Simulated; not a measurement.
**Geometry relaxation, with input and output: CH6FNSi**

CH6FNSi, computed with RHF/def2-SVP.

The input holds or restrains some coordinates. Figures and captions count atoms from 1; the log counts them from 0 in places.

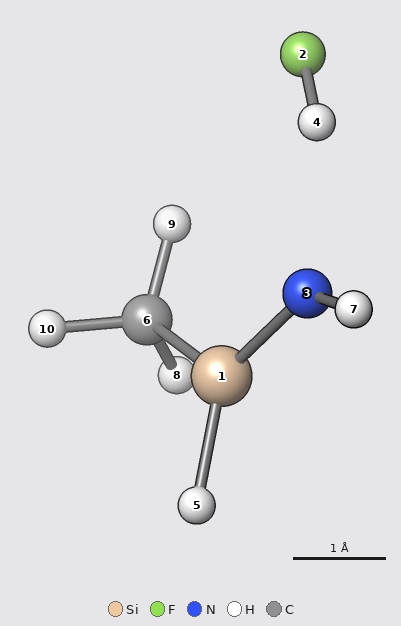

Fig. 1: The structure as given in the input (ball-and-stick view, seen at a tilt; atoms are numbered from 1 in the order of the input). Bond lengths as drawn: C–H 1.09 Å, C–Si 1.85 Å, F–H 0.98 Å, H–N 1.00 Å, H–Si 1.48 Å and N–Si 1.59 Å.

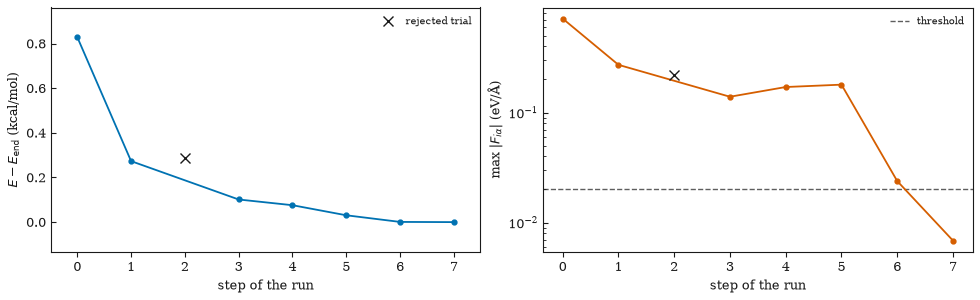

Fig. 2: Progress of the restrained relaxation, step by step (the first geometry is step 0 here and step 1 in the log).

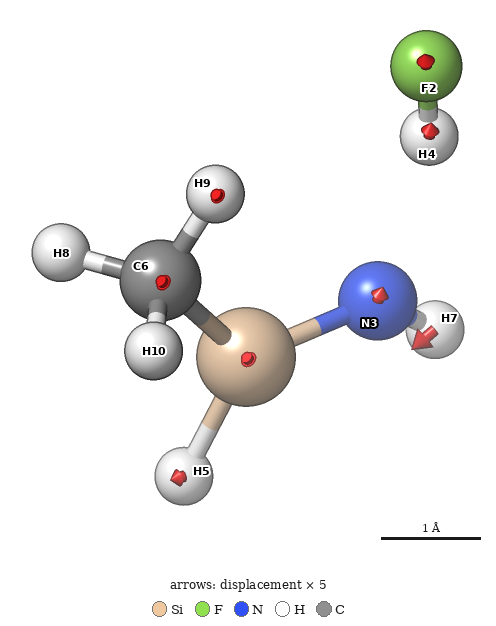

Fig. 3: The starting structure with the displacements as red arrows, magnified 5 times (ball-and-stick view, seen at a tilt). The two geometries are laid on each other by the best rigid fit. The atom that moves furthest after the best rigid fit is H7 (0.065 Å). By element the largest moves are H 0.065 Å, N 0.036 Å, F 0.036 Å, Si 0.030 Å, C 0.030 Å. Among the angles that change: Si1–N3–H7 133.3° → 125.7°, N3–Si1–H5 120.7° → 125.1°, N3–Si1–C6 123.5° → 121.2°. Over 7 geometry steps the energy falls by 0.83 kcal/mol. Largest force component: 0.72 eV/Å at the start, 0.0068 eV/Å at the end. The line search rejected the trial step at point 2 (counted from 0) and went back. (Atoms are counted from 1 in the order of the input.)

The input and output of the run follow.

Input:
```yaml
crystal:
  periodic: [false, false, false]
  atoms:
    - { symbol: Si, position_ang: [-0.753004, 0.700297, 0.125322] }
    - { symbol: F, position_ang: [2.013473, -1.091774, -1.459701] }
    - { symbol: "N", position_ang: [-0.108807, 1.012309, -1.289843] }
    - { symbol: H, position_ang: [1.398766, -0.344419, -1.608152] }
    - { symbol: H, position_ang: [-1.87463, 1.51331, 0.640767] }
    - { symbol: C, position_ang: [-0.176121, -0.67214, 1.231221] }
    - { symbol: H, position_ang: [-0.297425, 1.699411, -1.993522] }
    - { symbol: H, position_ang: [0.152097, -0.259445, 2.188178] }
    - { symbol: H, position_ang: [0.647185, -1.195086, 0.744691] }
    - { symbol: H, position_ang: [-1.001636, -1.362261, 1.42124] }
basis:
  gaussian: { orbitals: def2-SVP }
hamiltonian:
  xc: hf
output:
  forces: true
relax:
  f_tol: 0.02
  max_steps: 50
  escape_saddle: false
  constraints: [{ distance: [1, 3] }, { distance: [2, 3] }]
scf:
  lower_state_search: "off"
```

Launched with:
```bash
dft run input.yaml --threads 1 --pin off --max-ram 2560MiB --backend cpu --events-out ev --progress --plain --runs-dir out
```

The program's output:
```
The last accepted step is kept in [file] (removed where the run ends without a failure and the disk answers)
Engine: dft, x86_64-unknown-linux-gnu
Functional definition: HF
  exchange = exact_x
  correlation = 0
these checks for a lower state are left out or cut short: stability, starts, cluster_reference, orbital_swaps, neighbouring_geometries, increment
961 factors; integrals over basis functions are off by at most 3.8e-4 eV
mean field evaluation 1: about -13163.3374 eV, gradient 4.5e1 eV
mean field evaluation 2: about -13163.3705 eV, gradient 4.5e1 eV
mean field evaluation 4: about -13167.7881 eV, gradient 4.3e0 eV
mean field evaluation 8: about -13167.8625 eV, gradient 4.2e-1 eV
mean field -13167.86444031 eV, -483.9100926823 hartree, gradient 1.2e-6 eV, S^2 0.000000; 0 other end points of the search recorded, 0 dependent functions left out
the calculation of the forces begins
reference -13167.86444031 eV, -483.9100926823 hartree; 21, 21 occupied and 69, 69 virtual orbitals, 961 factors
relax step   1: F+E_penalty+E_count = -13167.86444031 eV  Δ(F+E_penalty+E_count) = +0.000e0 eV  max|allowed force component| = 7.157e-1 eV/Å  Δτ_max = 0.0000 Å  (26 SCF iters, accepted)
  distance F 1 - H 3 held at 0.979000 Å   reaction = +3.3566e0 eV/Å
  distance N 2 - H 3 held at 2.053000 Å   reaction = +7.4656e-1 eV/Å
these checks for a lower state are left out or cut short: stability, starts, cluster_reference, orbital_swaps, neighbouring_geometries, increment
961 factors; integrals over basis functions are off by at most 3.9e-4 eV
mean field evaluation 16: about -13167.8385 eV, gradient 1.8e0 eV
mean field -13167.88854312 eV, -483.9109784443 hartree, gradient 1.7e-6 eV, S^2 0.000000; 0 other end points of the search recorded, 0 dependent functions left out
the calculation of the forces begins
reference -13167.88854312 eV, -483.9109784443 hartree; 21, 21 occupied and 69, 69 virtual orbitals, 961 factors
relax step   2: F+E_penalty+E_count = -13167.88854312 eV  Δ(F+E_penalty+E_count) = -2.410e-2 eV  max|allowed force component| = 2.719e-1 eV/Å  Δτ_max = 0.0422 Å  (26 SCF iters, accepted)
  distance F 1 - H 3 held at 0.979000 Å   reaction = +3.3504e0 eV/Å
  distance N 2 - H 3 held at 2.053000 Å   reaction = +6.7728e-1 eV/Å
these checks for a lower state are left out or cut short: stability, starts, cluster_reference, orbital_swaps, neighbouring_geometries, increment
961 factors; integrals over basis functions are off by at most 3.5e-4 eV
mean field evaluation 32: about -13167.8879 eV, gradient 1.5e-6 eV
mean field -13167.88788417 eV, -483.9109542284 hartree, gradient 1.5e-6 eV, S^2 0.000000; 0 other end points of the search recorded, 0 dependent functions left out
the calculation of the forces begins
reference -13167.88788417 eV, -483.9109542284 hartree; 21, 21 occupied and 69, 69 virtual orbitals, 961 factors
relax step   3: F+E_penalty+E_count = -13167.88788417 eV  Δ(F+E_penalty+E_count) = +6.589e-4 eV  max|allowed force component| = 2.189e-1 eV/Å  Δτ_max = 0.0749 Å  (25 SCF iters, rejected (line search))
  distance F 1 - H 3 held at 0.979000 Å   reaction = +3.3016e0 eV/Å
  distance N 2 - H 3 held at 2.053000 Å   reaction = +5.6037e-1 eV/Å
these checks for a lower state are left out or cut short: stability, starts, cluster_reference, orbital_swaps, neighbouring_geometries, increment
961 factors; integrals over basis functions are off by at most 3.8e-4 eV
mean field -13167.89599927 eV, -483.9112524525 hartree, gradient 1.7e-6 eV, S^2 0.000000; 0 other end points of the search recorded, 0 dependent functions left out
the calculation of the forces begins
reference -13167.89599927 eV, -483.9112524525 hartree; 21, 21 occupied and 69, 69 virtual orbitals, 961 factors
relax step   4: F+E_penalty+E_count = -13167.89599927 eV  Δ(F+E_penalty+E_count) = -7.456e-3 eV  max|allowed force component| = 1.393e-1 eV/Å  Δτ_max = 0.0364 Å  (26 SCF iters, accepted)
  distance F 1 - H 3 held at 0.979000 Å   reaction = +3.3107e0 eV/Å
  distance N 2 - H 3 held at 2.053000 Å   reaction = +5.7754e-1 eV/Å
these checks for a lower state are left out or cut short: stability, starts, cluster_reference, orbital_swaps, neighbouring_geometries, increment
961 factors; integrals over basis functions are off by at most 3.9e-4 eV
mean field -13167.89710932 eV, -483.9112932464 hartree, gradient 1.7e-6 eV, S^2 0.000000; 0 other end points of the search recorded, 0 dependent functions left out
the calculation of the forces begins
reference -13167.89710932 eV, -483.9112932464 hartree; 21, 21 occupied and 69, 69 virtual orbitals, 961 factors
relax step   5: F+E_penalty+E_count = -13167.89710932 eV  Δ(F+E_penalty+E_count) = -1.110e-3 eV  max|allowed force component| = 1.708e-1 eV/Å  Δτ_max = 0.0351 Å  (26 SCF iters, accepted)
  distance F 1 - H 3 held at 0.979000 Å   reaction = +3.3021e0 eV/Å
  distance N 2 - H 3 held at 2.053000 Å   reaction = +5.3601e-1 eV/Å
these checks for a lower state are left out or cut short: stability, starts, cluster_reference, orbital_swaps, neighbouring_geometries, increment
961 factors; integrals over basis functions are off by at most 3.8e-4 eV
mean field -13167.89906667 eV, -483.9113651774 hartree, gradient 1.7e-6 eV, S^2 0.000000; 0 other end points of the search recorded, 0 dependent functions left out
the calculation of the forces begins
reference -13167.89906667 eV, -483.9113651774 hartree; 21, 21 occupied and 69, 69 virtual orbitals, 961 factors
relax step   6: F+E_penalty+E_count = -13167.89906667 eV  Δ(F+E_penalty+E_count) = -1.957e-3 eV  max|allowed force component| = 1.795e-1 eV/Å  Δτ_max = 0.0221 Å  (27 SCF iters, accepted)
  distance F 1 - H 3 held at 0.979000 Å   reaction = +3.2777e0 eV/Å
  distance N 2 - H 3 held at 2.053000 Å   reaction = +4.8725e-1 eV/Å
these checks for a lower state are left out or cut short: stability, starts, cluster_reference, orbital_swaps, neighbouring_geometries, increment
961 factors; integrals over basis functions are off by at most 3.8e-4 eV
mean field evaluation 64: about -13167.9004 eV, gradient 1.6e-4 eV
mean field -13167.90035734 eV, -483.9114126087 hartree, gradient 1.7e-6 eV, S^2 0.000000; 0 other end points of the search recorded, 0 dependent functions left out
the calculation of the forces begins
reference -13167.90035734 eV, -483.9114126087 hartree; 21, 21 occupied and 69, 69 virtual orbitals, 961 factors
relax step   7: F+E_penalty+E_count = -13167.90035734 eV  Δ(F+E_penalty+E_count) = -1.291e-3 eV  max|allowed force component| = 2.383e-2 eV/Å  Δτ_max = 0.0244 Å  (28 SCF iters, accepted)
  distance F 1 - H 3 held at 0.979000 Å   reaction = +3.2693e0 eV/Å
  distance N 2 - H 3 held at 2.053000 Å   reaction = +4.7638e-1 eV/Å
these checks for a lower state are left out or cut short: stability, starts, cluster_reference, orbital_swaps, neighbouring_geometries, increment
961 factors; integrals over basis functions are off by at most 3.8e-4 eV
mean field -13167.90039489 eV, -483.9114139889 hartree, gradient 1.5e-6 eV, S^2 0.000000; 0 other end points of the search recorded, 0 dependent functions left out
the calculation of the forces begins
reference -13167.90039489 eV, -483.9114139889 hartree; 21, 21 occupied and 69, 69 virtual orbitals, 961 factors
relax step   8: F+E_penalty+E_count = -13167.90039489 eV  Δ(F+E_penalty+E_count) = -3.756e-5 eV  max|allowed force component| = 6.847e-3 eV/Å  Δτ_max = 0.0027 Å  (16 SCF iters, accepted)
  distance F 1 - H 3 held at 0.979000 Å   reaction = +3.2713e0 eV/Å
  distance N 2 - H 3 held at 2.053000 Å   reaction = +4.7982e-1 eV/Å
Total energy: -13167.90039489 eV, -483.9114139889 hartree
Atom 0 at    -0.763076     0.723191     0.107873 Å, force    -0.002441     0.003905    -0.001984 eV/Å
Atom 1 at     2.035325    -1.119211    -1.451844 Å, force    -2.041614     2.501407    -0.524172 eV/Å
Atom 2 at    -0.082181     0.989062    -1.297576 Å, force     0.352908    -0.316724    -0.075525 eV/Å
Atom 3 at     1.424267    -0.370580    -1.608693 Å, force     1.690038    -2.183961     0.596621 eV/Å
Atom 4 at    -1.884649     1.504335     0.671049 Å, force    -0.001178     0.000514     0.001066 eV/Å
Atom 5 at    -0.184259    -0.650365     1.211810 Å, force     0.001936    -0.006740     0.006847 eV/Å
Atom 6 at    -0.339240     1.708417    -1.944977 Å, force     0.000206    -0.000123    -0.000102 eV/Å
Atom 7 at     0.151187    -0.255999     2.174118 Å, force    -0.000323     0.000135    -0.002102 eV/Å
Atom 8 at     0.639299    -1.175119     0.727975 Å, force    -0.000543     0.000136     0.000578 eV/Å
Atom 9 at    -0.996774    -1.353529     1.410467 Å, force     0.001011     0.001451    -0.001226 eV/Å
Dipole moment:    -0.733369     0.392464     0.538558 e Å
Checks for a lower state left out: stability, starts, cluster_reference, orbital_swaps, neighbouring_geometries, increment
```

Trajectory as extended XYZ (Å, eV, eV/Å), 8 frames, from step=1 to step=8:
```
10
Properties=species:S:1:pos:R:3:forces:R:3 step=1 energy=-13167.86444
Si   -0.7530    0.7003    0.1253   -0.0702   0.5720  -0.7157
F     2.0135   -1.0918   -1.4597   -2.0298   2.4675  -0.4896
N    -0.1088    1.0123   -1.2898    0.5914  -0.7228   0.1497
H     1.3988   -0.3444   -1.6082    1.6694  -2.1507   0.5770
H    -1.8746    1.5133    0.6408   -0.0251  -0.1463   0.2483
C    -0.1761   -0.6721    1.2312   -0.0560   0.1472  -0.1298
H    -0.2974    1.6994   -1.9935   -0.1453  -0.0232   0.2509
H     0.1521   -0.2594    2.1882    0.0146  -0.0789   0.0124
H     0.6472   -1.1951    0.7447   -0.0088  -0.0287   0.0547
H    -1.0016   -1.3623    1.4212    0.0599  -0.0360   0.0422
10
Properties=species:S:1:pos:R:3:forces:R:3 step=2 energy=-13167.88854
Si   -0.7625    0.7169    0.1160   -0.1173   0.2719  -0.2158
F     2.0256   -1.1017   -1.4634   -2.0817   2.4713  -0.4162
N    -0.1023    1.0061   -1.2910    0.5490  -0.5843   0.0145
H     1.4018   -0.3583   -1.5922    1.7288  -2.1499   0.4852
H    -1.8860    1.4991    0.6788    0.0175  -0.0582   0.0580
C    -0.1816   -0.6571    1.2177    0.0195   0.0226  -0.0620
H    -0.2928    1.6925   -1.9911   -0.1272   0.0632   0.1003
H     0.1529   -0.2588    2.1784    0.0034  -0.0105   0.0089
H     0.6415   -1.1811    0.7326    0.0039  -0.0163   0.0178
H    -0.9967   -1.3574    1.4144    0.0041  -0.0097   0.0092
10
Properties=species:S:1:pos:R:3:forces:R:3 step=3 energy=-13167.88788 accepted=F
Si   -0.7683    0.7264    0.1106   -0.0152  -0.0441   0.0910
F     1.9906   -1.1094   -1.3977   -1.8302   2.5148  -0.8742
N    -0.0923    0.9950   -1.2901    0.4672  -0.2734  -0.3129
H     1.4202   -0.3498   -1.6345    1.4994  -2.2607   1.0085
H    -1.8907    1.4912    0.6980    0.0141   0.0123  -0.0398
C    -0.1781   -0.6512    1.2038    0.0013  -0.0295   0.0383
H    -0.2961    1.6891   -1.9808   -0.1009   0.0393   0.0946
H     0.1584   -0.2588    2.1665   -0.0078   0.0067   0.0118
H     0.6453   -1.1764    0.7205   -0.0149   0.0336  -0.0259
H    -0.9890   -1.3557    1.4037   -0.0131   0.0009   0.0085
10
Properties=species:S:1:pos:R:3:forces:R:3 step=4 energy=-13167.89600
Si   -0.7673    0.7276    0.1077   -0.0805  -0.0129   0.1393
F     2.0171   -1.1147   -1.4305   -2.0169   2.4970  -0.5593
N    -0.0949    1.0000   -1.2937    0.4918  -0.3603  -0.2219
H     1.4088   -0.3652   -1.5937    1.6739  -2.1879   0.6316
H    -1.8896    1.4917    0.6957    0.0113   0.0134  -0.0358
C    -0.1792   -0.6496    1.2032    0.0075  -0.0226   0.0212
H    -0.3057    1.6970   -1.9782   -0.0761   0.0477   0.0453
H     0.1569   -0.2578    2.1664   -0.0009   0.0107  -0.0031
H     0.6440   -1.1746    0.7194   -0.0030   0.0103  -0.0103
H    -0.9902   -1.3541    1.4040   -0.0071   0.0047  -0.0072
10
Properties=species:S:1:pos:R:3:forces:R:3 step=5 energy=-13167.89711
Si   -0.7704    0.7298    0.1089   -0.0603  -0.0548   0.1708
F     2.0367   -1.1164   -1.4596   -2.1040   2.4828  -0.3904
N    -0.0917    0.9949   -1.2914    0.4549  -0.3142  -0.2305
H     1.4107   -0.3738   -1.5820    1.7557  -2.1564   0.4437
H    -1.8922    1.4951    0.6947    0.0068   0.0206  -0.0405
C    -0.1823   -0.6474    1.2046   -0.0113  -0.0118   0.0344
H    -0.3117    1.6967   -1.9691   -0.0428   0.0221   0.0321
H     0.1534   -0.2548    2.1678    0.0009   0.0017  -0.0049
H     0.6411   -1.1724    0.7212   -0.0015   0.0081  -0.0101
H    -0.9938   -1.3516    1.4051    0.0016   0.0020  -0.0045
10
Properties=species:S:1:pos:R:3:forces:R:3 step=6 energy=-13167.89907
Si   -0.7695    0.7282    0.1101   -0.0069  -0.0816   0.1291
F     2.0361   -1.1174   -1.4555   -2.0593   2.4952  -0.4898
N    -0.0864    0.9890   -1.2909    0.3994  -0.2426  -0.2533
H     1.4199   -0.3709   -1.6018    1.7086  -2.1811   0.5660
H    -1.8907    1.4997    0.6865   -0.0059   0.0228  -0.0244
C    -0.1837   -0.6484    1.2080   -0.0306   0.0081   0.0344
H    -0.3213    1.6986   -1.9576   -0.0144  -0.0194   0.0499
H     0.1520   -0.2543    2.1707    0.0000  -0.0091  -0.0052
H     0.6396   -1.1725    0.7234   -0.0011   0.0071  -0.0085
H    -0.9961   -1.3518    1.4074    0.0102   0.0006   0.0017
10
Properties=species:S:1:pos:R:3:forces:R:3 step=7 energy=-13167.90036
Si   -0.7626    0.7230    0.1073   -0.0207   0.0218   0.0000
F     2.0342   -1.1197   -1.4495   -2.0382   2.5019  -0.5316
N    -0.0820    0.9896   -1.2985    0.3449  -0.3222  -0.0558
H     1.4240   -0.3708   -1.6083    1.6873  -2.1842   0.6029
H    -1.8855    1.5045    0.6719    0.0238  -0.0155  -0.0134
C    -0.1840   -0.6506    1.2118    0.0092  -0.0047  -0.0073
H    -0.3396    1.7093   -1.9455    0.0000  -0.0007   0.0007
H     0.1521   -0.2558    2.1738   -0.0064  -0.0039  -0.0030
H     0.6397   -1.1751    0.7276   -0.0037   0.0014   0.0036
H    -0.9965   -1.3542    1.4095    0.0039   0.0060   0.0039
10
Properties=species:S:1:pos:R:3:forces:R:3 step=8 energy=-13167.90040
Si   -0.7631    0.7232    0.1079   -0.0024   0.0039  -0.0020
F     2.0353   -1.1192   -1.4518   -2.0416   2.5014  -0.5242
N    -0.0822    0.9891   -1.2976    0.3529  -0.3167  -0.0755
H     1.4243   -0.3706   -1.6087    1.6900  -2.1840   0.5966
H    -1.8846    1.5043    0.6710   -0.0012   0.0005   0.0011
C    -0.1843   -0.6504    1.2118    0.0019  -0.0067   0.0068
H    -0.3392    1.7084   -1.9450    0.0002  -0.0001  -0.0001
H     0.1512   -0.2560    2.1741   -0.0003   0.0001  -0.0021
H     0.6393   -1.1751    0.7280   -0.0005   0.0001   0.0006
H    -0.9968   -1.3535    1.4105    0.0010   0.0015  -0.0012
```

Key numbers:

| quantity | value |
| --- | --- |
| outcome | converged under the restraints of the input |
| total energy | −13167.9004 eV |
| mean-field energy | −13167.9004 eV |
| largest force (length of the vector) at the end, held atoms and coordinates included | 3.271 eV/Å |
| hardware | 1 thread of Intel Xeon (Sapphire Rapids), 16 GiB of memory available, shared host |
| wall time | 13 s |
| peak memory | 0.17 GiB |
